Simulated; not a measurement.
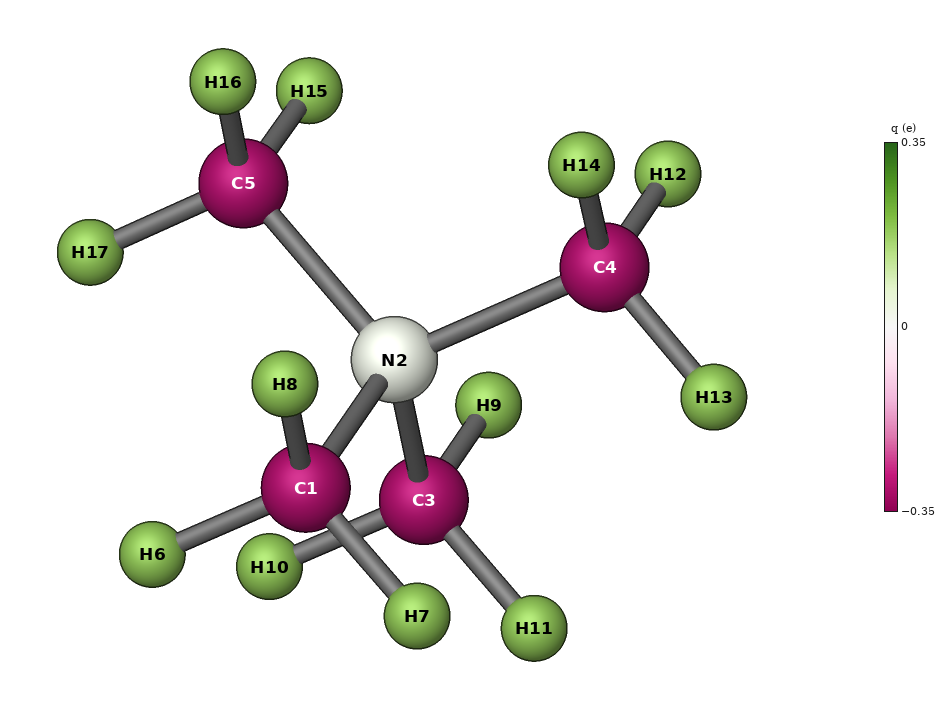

Atoms are coloured by their Mulliken charges. Charge +1, singlet. The geometry was computed by an optimisation with PBE0-D4/def2-TZVP. No frequency run is at hand to confirm it as a minimum. Properties computed with RKS PBE0-D4/def2-TZVP.

List the Mulliken charges.

| atom | value (e) |
| --- | --- |
| C1 | −0.31 |
| N2 | 0.02 |
| C3 | −0.31 |
| C4 | −0.31 |
| C5 | −0.31 |
| H6 | 0.18 |
| H7 | 0.18 |
| H8 | 0.18 |
| H9 | 0.18 |
| H10 | 0.18 |
| H11 | 0.18 |
| H12 | 0.18 |
| H13 | 0.18 |
| H14 | 0.18 |
| H15 | 0.18 |
| H16 | 0.18 |
| H17 | 0.18 |

Mulliken values depend strongly on the basis set and can even reverse the polarity of a bond.

Timing: the PBE0-D4/def2-TZVP relaxation behind this (17 atoms in its input) needed 57 s of wall time on one NVIDIA H100 GPU, with 4 threads (processor not recorded). The GPU was shared with other jobs. The program was a development build.
